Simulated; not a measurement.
# Quasiparticle gap of Ge3H (hydrogen-terminated (111) film, 6 layers), part 2 of 2

Aim: the quasiparticle gap of Ge3H (hydrogen-terminated (111) film, 6 layers), starting from HSE06.

HSE06, then G0W0 on it, plane waves, PAW. Known limits of the many-body steps: not at the basis limit; coarse mesh for a sheet; no spin-orbit coupling.

So far. Step 2 (HSE06 levels on the mesh and at the corners of the zone): The gap is direct, at Γ.

In doubt: masses and optical values from hybrid runs of this build are listed as unsure, which bears on the screening that GW takes from such a start.

## 3. The quasiparticle correction

G0W0 replaces the xc potential by the self-energy, built once from these orbitals. Only a window of levels is corrected, while the sums run over the empty bands that the input names. This step takes PAW set soft_1 files.

This step: G0W0 on HSE06, plane waves, PAW; PAW set soft_1.

input.yaml reads:

```yaml
crystal:
  lattice:
    - [4.000810168, 0.0, 0.0]
    - [-2.000405084, 3.4648032412, 0.0]
    - [0.0, 0.0, 43.9]
  atoms:
    - { symbol: Ge, position: [0.3333333333, 0.6666666667, 0.4172375735] }
    - { symbol: Ge, position: [0.0, 0.0, 0.4350418714] }
    - { symbol: Ge, position: [0.0, 0.0, 0.4906877704] }
    - { symbol: Ge, position: [0.6666666667, 0.3333333333, 0.5093122296] }
    - { symbol: Ge, position: [0.6666666667, 0.3333333333, 0.5649581286] }
    - { symbol: Ge, position: [0.3333333333, 0.6666666667, 0.5827624265] }
    - { symbol: H, position: [0.3333333333, 0.6666666667, 0.3818705692] }
    - { symbol: H, position: [0.3333333333, 0.6666666667, 0.6181294308] }
  periodic: [true, true, false]
kpoints:
  mp_grid: { grid: [6, 6, 1] }
hamiltonian:
  xc: hse06
  pseudopotentials: { kind: paw, paw: { folder: soft_1 } }
scf:
  occupations: { method: fixed }
gw:
  n_empty_bands: 417
  ecut_chi: 45
  qp_bands: [v2, c2]
  qp_kpoints: band_edges
  screening: { model: contour_deformation }
```

Command:

```sh
dft run input.yaml --threads 3 --pin off --max-ram 92160MiB --backend cuda --events-out ev --progress --plain --runs-dir out --devices 1 --max-vram 13GiB
```

Numbers of over 12 decimals in the logs are rounded to 6 here.

What it wrote:

```text
GPUs: using 1 of 1 available (devices: 1).
[...]
GPU FFT provider: cuFFT
GPU libraries: cuBLAS 13.8.2, cuFFT 12.4.0, cuSOLVER 12.3.4
Crystal: 8 atoms, lattice volume = 608.543 Å³
Basis set: ecut = 420 eV, 11979 PW (Γ)
Bands: 52, of which v1, the nominal top of the filled ones, is band 43 counted from 1 (42 counted from 0)
Symmetry: 12 space group operations
[...]
k-points: 7 of 36
[...]
GPU buffer pool allocated for 218700 grid points (all kernels)
[...]
SCF iter   7: F=-25801.074501 eV  HF=-25801.074502 eV  |F-HF|=8.93e-7  |Δ(HF+E_count)|=   8.61e-7  Δρ=3.26e-5  dr2=3.23e-6  ethr=6.62e-8  ⟨swp⟩=4.0  Hψ=977  notcnv=0
SCF 1 stopped early in 7 iterations: F = -25801.074501 eV  dr2 = 3.23e-6
[...]
GPU FFT provider: cuFFT
GPU libraries: cuBLAS 13.8.2, cuFFT 12.4.0, cuSOLVER 12.3.4
[...]
GPU buffer pool allocated for 218700 grid points (all kernels)
[...]
Frozen-core exchange: fock
SCF iter   1: F=—  HF=-25806.545457 eV  |F-HF|=—  |Δ(HF+E_count)|=         —  Δρ=4.40e-3  dr2=3.91e-2  ethr=3.76e-8  ⟨swp⟩=14.7  Hψ=2643  notcnv=0
[...]
SCF iter   6: F=-25806.521530 eV  HF=-25806.521540 eV  |F-HF|=9.61e-6  |Δ(HF+E_count)|=   4.18e-4  Δρ=5.47e-5  dr2=9.18e-6  ethr=3.94e-9  ⟨swp⟩=7.6  Hψ=1657  notcnv=0  defer=7
SCF 2 stopped early in 6 iterations: F = -25806.521530 eV  dr2 = 9.18e-6
hybrid outer 1: dexx = +3.235e-2 eV, tail = 2.26e-4 eV
GPU FFT provider: cuFFT
GPU libraries: cuBLAS 13.8.2, cuFFT 12.4.0, cuSOLVER 12.3.4
GPU buffer pool allocated for 218700 grid points (all kernels)
[...]
Frozen-core exchange: fock
SCF iter   1: F=—  HF=-25806.522526 eV  |F-HF|=—  |Δ(HF+E_count)|=         —  Δρ=4.23e-5  dr2=5.08e-6  ethr=1.31e-6  ⟨swp⟩=3.6  Hψ=847  notcnv=0
[...]
SCF iter   3: F=-25806.522529 eV  HF=-25806.522529 eV  |F-HF|=5.89e-8  |Δ(HF+E_count)|=   2.07e-6  Δρ=4.15e-6  dr2=7.69e-8  ethr=3.39e-10  ⟨swp⟩=6.0  Hψ=1365  notcnv=0  defer=3
SCF 3 converged in 3 iterations: F = -25806.522529 eV  dr2 = 7.69e-8
[...]
NSCF: frozen V_eff on 7 k-points
Exchange-term sweep: 0 of 7 (spin, k) points
Exchange-term sweep: 1 of 7 (spin, k) points
Exchange-term sweep: 2 of 7 (spin, k) points
Exchange-term sweep: 3 of 7 (spin, k) points
Exchange-term sweep: 4 of 7 (spin, k) points
Exchange-term sweep: 5 of 7 (spin, k) points
Exchange-term sweep: 6 of 7 (spin, k) points
Exchange-term sweep: 7 of 7 (spin, k) points
G₀W₀ screening: q 1/7
[... further progress lines ...]
[...]
Free energy (F): -25806.522529 eV
Frozen-core exchange: fock
[...]
Internal energy: -25806.522529 eV  (E = F + TS)
E sigma→0 (E₀):  -25806.522529 eV
Fermi energy:    -4.756990 eV
[...]
--- Band table (eV; the first three rows and the last of 7) ---
  k-point 0: bands = [... 39 lower, -5.3651, -5.3651, -4.7570, -4.7570, -3.5650, -3.1836, -3.0426, -1.1495]
  k-point 1: bands = [... 39 lower, -6.4863, -6.0643, -5.9268, -5.2443, -2.2131, -2.1738, -2.0230, -1.0797]
  k-point 2: bands = [... 39 lower, -7.3277, -6.7363, -6.5919, -6.0153, -2.9250, -2.6593, -2.3697, -1.4444]
  k-point 6: bands = [... 39 lower, -8.9355, -8.2344, -7.3098, -7.3098, -1.5728, -1.5728, -1.4540, 0.4812]
  the weakly bound empty levels are not read free of the cell's end (exact_exchange)
  guard bands above this table: 5 of the run's 52 bands. The solve was not asked for them (output.publish_guard_bands: true or output.eigenvalues: true publishes all)
--- G₀W₀: contour deformation, 6 samples at zero and on the imaginary axis and 2 off it, 36 q-points, 417 empty bands' worth ---
  eigenvalues of the whole cell's RPA ε∞ on this k-mesh (on a slab, of 1 + 4πα/V) = 1.2138, 4.4680, 4.4680; static W/v taken at q = 0 is 0.412428
  gw.qp_kpoints: band_edges: 5 of 7 stored k-points solved, in 1 pass; an edge of the gap read off the rows below is read off those points alone
    valence top: of the k-points left out ik 4 came nearest to being solved in a further pass, in band 43 (counted from 1, as in the quasiparticle table): it holds the edge there only if its correction is more favourable than any solved in that band by at least 1.334 eV; those differ by 0.058 eV
    conduction bottom: of the k-points left out ik 5 came nearest to being solved in a further pass, in band 44 (counted from 1, as in the quasiparticle table): it holds the edge there only if its correction is more favourable than any solved in that band by at least 1.260 eV; those differ by 0.280 eV
    ik  band        ε_KS         Σx   Σc(E_QP)       V_xc       Z   E_QP_lin       E_QP  E_QP is
     0    42     -4.7570   -15.3511     1.0067   -14.4432  0.7752    -4.6583    -4.6581  root
     0    43     -4.7570   -15.3511     1.0067   -14.4432  0.7752    -4.6583    -4.6581  root
     0    44     -3.5650    -9.8431    -2.9721   -13.3382  0.7789    -3.0351    -3.0419  root
     0    45     -3.1836    -9.8520    -2.9885   -13.4002  0.7764    -2.6158    -2.6239  root
     1    42     -5.9268   -15.1378     1.3155   -13.8710  0.7648    -5.8782    -5.8781  root
     1    43     -5.2443   -15.2221     1.1173   -14.1930  0.7718    -5.1562    -5.1560  root
     1    44     -2.2131    -8.5334    -3.1918   -12.1654  0.7771    -1.7680    -1.7729  root
     1    45     -2.1738    -8.5525    -3.2522   -12.1986  0.7734    -1.7760    -1.7799  root
     2    42     -6.5919   -15.0629     1.5425   -13.5624  0.7619    -6.5500    -6.5499  root
     2    43     -6.0153   -15.1635     1.3649   -13.8736  0.7656    -5.9405    -5.9403  root
     2    44     -2.9250    -7.3320    -3.1823   -10.7573  0.7793    -2.6807    -2.6821  root
     2    45     -2.6593    -8.8860    -3.1096   -12.4438  0.7777    -2.2061    -2.2110  root
     3    42     -6.9278   -15.1281     1.6763   -13.4873  0.7585    -6.8923    -6.8923  root
     3    43     -6.3281   -15.1686     1.4724   -13.7702  0.7629    -6.2543    -6.2542  root
     3    44     -3.0584    -7.3810    -3.2027   -10.8307  0.7793    -2.8100    -2.8114  root
     3    45     -2.8356    -8.9645    -3.1167   -12.5127  0.7781    -2.3996    -2.4041  root
     6    42     -7.3098   -14.8187     1.7199   -13.1402  0.7540    -7.2685    -7.2684  root
     6    43     -7.3098   -14.8187     1.7199   -13.1402  0.7540    -7.2685    -7.2684  root
     6    44     -1.5728    -7.0693    -3.4542   -10.7992  0.7754    -1.2952    -1.2971  root
     6    45     -1.5728    -7.0693    -3.4542   -10.7992  0.7754    -1.2952    -1.2971  root
```

Elapsed: 2.2 min, on 1 × NVIDIA H100 80GB HBM3 (shared by 6 runs) with 3 threads of AMD EPYC 7R13 (Zen 3), shared host; peak memory 3.1 GiB.

This step gave:

- bands summed: 460
- plane waves in the screening matrix: 409
- q-points in the mesh: 36
- G0W0 gap on the mesh: 1.616 eV
- k of the valence top: 0, 0, 0
- k of the conduction bottom: 0, 0, 0
- starting gap on the mesh: 1.192 eV
- Z at the valence top: 0.7752
- Z at the conduction bottom: 0.7789
- least direct G0W0 gap on the computed points: 1.616 eV

The gap on the mesh goes from 1.19 eV to 1.62 eV, a correction of +0.42 eV. Between the two edge states, bare exchange in place of the xc potential would open the gap by 4.40 eV, and correlation takes back 3.98 eV.

Limits: finite bands, cutoff and mesh; coarse mesh for a sheet; no spin-orbit coupling. v1 is the top filled band, c1 the lowest empty one. Levels before and after the correction, in eV, zero at the valence-band top of each column:

```csv
,conduction bottom,valence top
HSE06,1.19,0.00
G0W0,1.62,0.00
```

|  | level | occupation | energy (eV) |
| --- | --- | --- | --- |
| HSE06 | Γ v2-v1 | 2 | 0.000 |
| HSE06 | Γ c1 | 0 | 1.192 |
| HSE06 | Γ c2 | 0 | 1.573 |
| G0W0 | Γ v2-v1 | 2 | 0.000 |
| G0W0 | Γ c1 | 0 | 1.616 |
| G0W0 | Γ c2 | 0 | 2.034 |

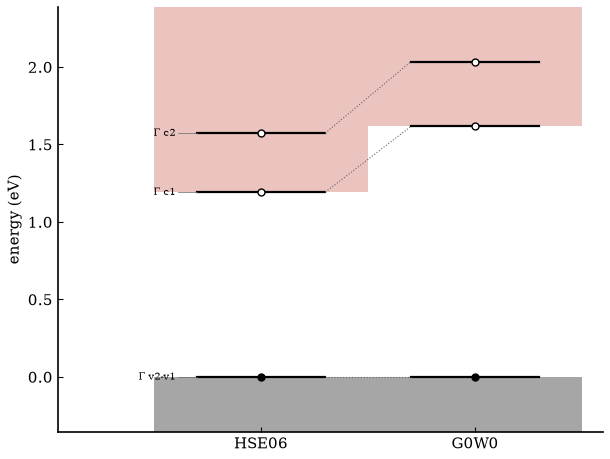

Levels before and after the correction. Shaded: valence and conduction bands. Filled marks are occupied levels, open marks empty ones.

How the two edges are built up, in eV (the quasiparticle level is the starting level plus Σx plus Σc less Vxc):

| run | edge | start | Σx | Σc | Vxc | Z | QP |
| --- | --- | --- | --- | --- | --- | --- | --- |
| G0W0 | valence top | -4.76 | -15.35 | 1.01 | -14.44 | 0.78 | -4.66 |
| G0W0 | conduction bottom | -3.56 | -9.84 | -2.97 | -13.34 | 0.78 | -3.04 |

For a hybrid start, Vxc holds its share of exact exchange.

## 4. Results

* HSE06 gap: 1.19 eV, direct
* G0W0 gap on the mesh: 1.62 eV, from k = Γ to k = Γ
* GW settings: 6×6×1 mesh, 417 empty bands, screening to 45 eV, PAW set soft_1 files
* known limits: not at the basis limit; coarse mesh for a sheet; no spin-orbit coupling

The correction moves the gap on the mesh from 1.19 eV to 1.62 eV (+0.42 eV): the valence edge shifts by +0.10 eV and the conduction edge by +0.52 eV on the run's own scale; in a sheet such absolute shifts are far from their band limit. Z is 0.78 and 0.78 at the edges, as usual for well-defined quasiparticles. The GW step took 2.2 min, about 2.5 times the 53 s of the HSE06 step. Bands and cutoff are finite, so the gap is not at the basis limit. The miss can reach some tenths of an eV and take either sign; the mesh is an error of its own. In a film the band edges may be surface states, so its gap need not approach the bulk's. At these cutoffs the gaps of films stand short of the band limit, often by tenths of an eV, while the trend with thickness is less touched. The mesh in the plane is coarse for a sheet; gap and any exciton binding can still move on denser ones. The many-body steps are scalar-relativistic: spin-orbit coupling is not in them.

[Paths, hosts, dates, memory and timing lines, banners, echoed tables and standing remarks are left out of the program output.]

[Logs are printed without paths, hosts, clocks, repeated set-up lines and the standing remarks that a program may print on its own settings, such as how far it seeks lower states.]

[Runs of the session that timed out or met a known fault of the program may be left out.]

[Cells called generated may have been cut or substituted from an entry of the Crystallography Open Database or the Materials Project.]

[Hosts, paths, dates, database ids (printed as entryN), source tags and the programs' standing remarks are cut or masked in the printed files.]
